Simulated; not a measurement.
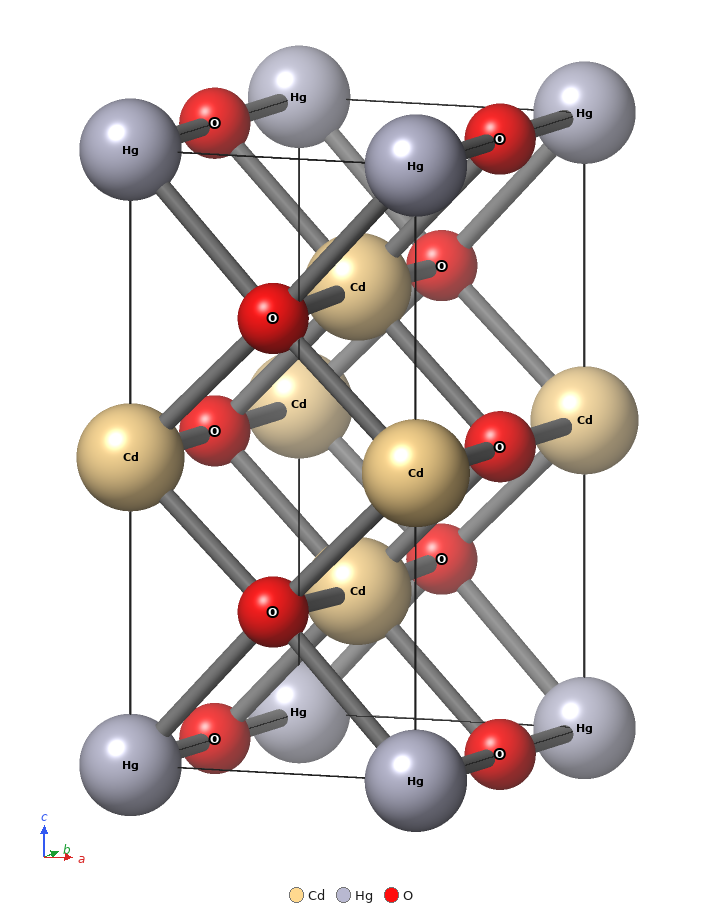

Ball-and-stick model, viewed slightly off an axis. The wireframe shows the conventional unit cell. Cell: a = 3.41 Å, b = 4.78 Å, c = 6.83 Å, α = 90.00°, β = 90.00°, γ = 90.00°.

The structure was taken from a structure type filled with these elements by a generator (whether the compound takes this form wasn't checked). Earlier steps of the study, as a rule a relaxation of our own, may have changed the cell and positions, so they can lie some per cent off the listed ones. A calculation with the program used it as input.

**Notes on the structure:**

Its composition is Cd3HgO4. The symmetry is that of Pmmm (No. 47), on a primitive orthorhombic lattice. Cell content 3 Cd, 1 Hg, 4 O; Z = 1. Cd bonds to six O in an octahedral arrangement at about 2.4 Å. Around each Hg lie six O in an octahedral arrangement at about 2.4 to 2.5 Å. O takes three kinds of site: 1e with four Cd and two Hg in an octahedral arrangement (about 2.4 Å to Cd, 2.4 Å to Hg); 2s with four Cd and two Hg in an octahedral arrangement (about 2.4 Å to Cd, 2.5 Å to Hg); 1g with six Cd in an octahedral arrangement at about 2.4 Å. The bonds build a three-dimensional framework.

Theory: DFT PBE, scalar-relativistic, plane waves, PAW. Numerical settings: plane-wave cutoff 420 eV, a 12×8×6 sampling of the Brillouin zone, Gaussian smearing of 0.1 eV, no spin polarisation.

**How large a gap does the method give, if there is one?**

A metal: bands cross the Fermi level.

**What charge does Bader's analysis assign to each element?**

Cd +1.18 e; Hg +0.89 e; O -1.17 to -1.08 e.

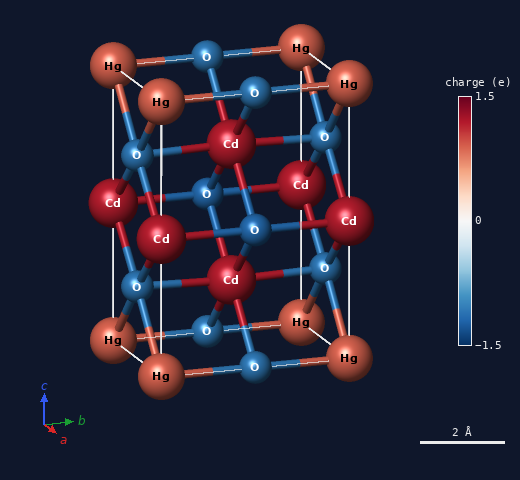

The atoms coloured by those charges. The run's cell of 8 atoms is drawn.

**Is this an equilibrium geometry for the method given?**

Yes. All forces vanish to within 0.01 eV/Å. The pressure is 0.0 GPa, close to zero.

The PBE single point behind this (8 atoms in its input) took 20 s of wall time on 4 threads of AMD EPYC 9R45 (Zen 5), with a peak memory of 1.5 GiB. The command was `dft run input.yaml --threads 4 --pin off --max-ram 8192MiB --backend cpu --events-out ev --progress --plain --runs-dir out`. The host was shared, and the program was a development build.
